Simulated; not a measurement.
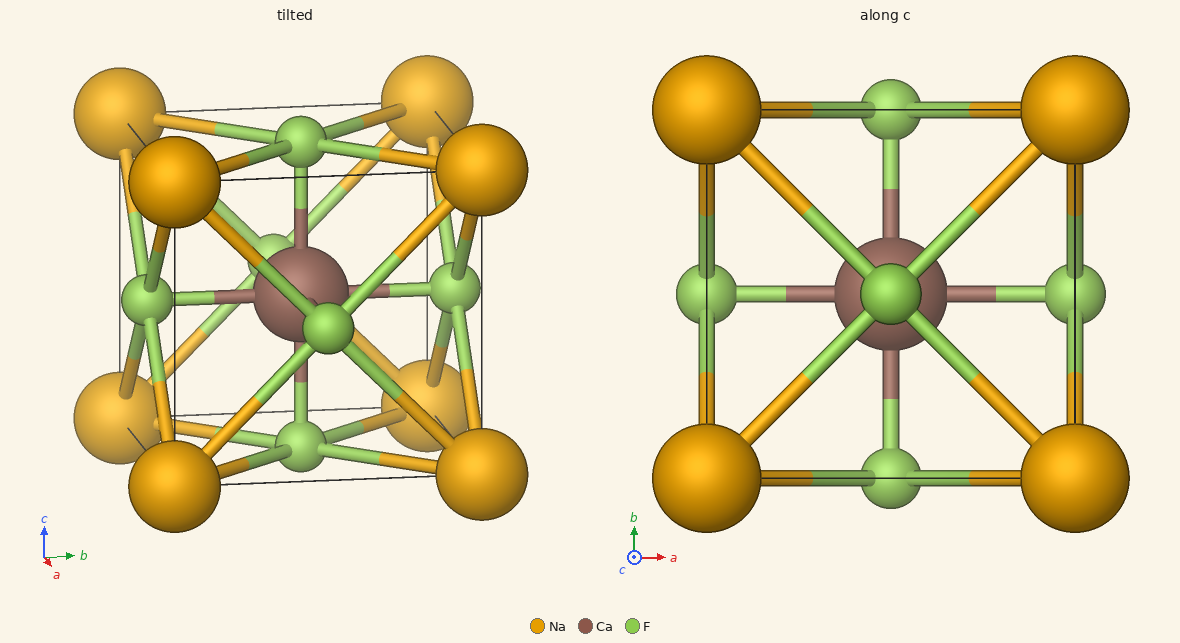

A ball-and-stick rendering, viewed slightly off an axis and along the c axis. The parallelepiped is the conventional unit cell.

NaCaF3, cubic perovskite, space group Pm-3m (No. 221), a = 4.381 Å, b = 4.381 Å, c = 4.381 Å, α = 90.00°, β = 90.00°, γ = 90.00°. The initial geometry was a structure type filled with these elements by a generator (whether the compound takes this form wasn't checked). Earlier steps of the study may have refined or changed the cell and positions. It went into a calculation with the program.

This one geometry was computed with an electronic-structure code (DFT, plane waves, PAW) at three levels of theory: PBE, HSE06 and r2SCAN. It was relaxed beforehand with r2SCAN.

Q: Which level gives the highest pressure at this volume, and what does that say about its equilibrium volume?

A: Highest: PBE (1.8 GPa), which points to the largest equilibrium volume. Lowest, with the smallest volume: r2SCAN (0.0 GPa). Levels within 0.5 GPa of each other can't be told apart.

Q: How does the band gap change with the level of theory?

A: PBE: a gap of 5.10 eV, indirect; r2SCAN: a gap of 5.93 eV, indirect; HSE06: a gap of 7.10 eV, indirect.

Q: Collect the results in a table.

A:
| level | cutoff (eV) | k-mesh of the run's cell | gap (eV) | pressure (GPa) |
| --- | --- | --- | --- | --- |
| PBE | 420 | 6×6×6 | 5.10 | 1.8 |
| HSE06 | 420 | 4×4×4 | 7.10 | 0.8 |
| r2SCAN | 500 | 6×6×6 | 5.93 | 0.0 |

Gaps are taken on the k-mesh, the band path or extra points of each run.

Wall-clock times with 5 atoms in the input: PBE single point, 1 s; r2SCAN single point, 2.1 s; HSE06 single point, 22 s. They ran on 2 threads (processor not recorded). Launch command: `dft run input.yaml --threads 2 --pin off --max-ram 2211MiB --backend cpu --events-out ev --progress --plain --runs-dir out`. This isn't a like-for-like benchmark. The program was a development build.
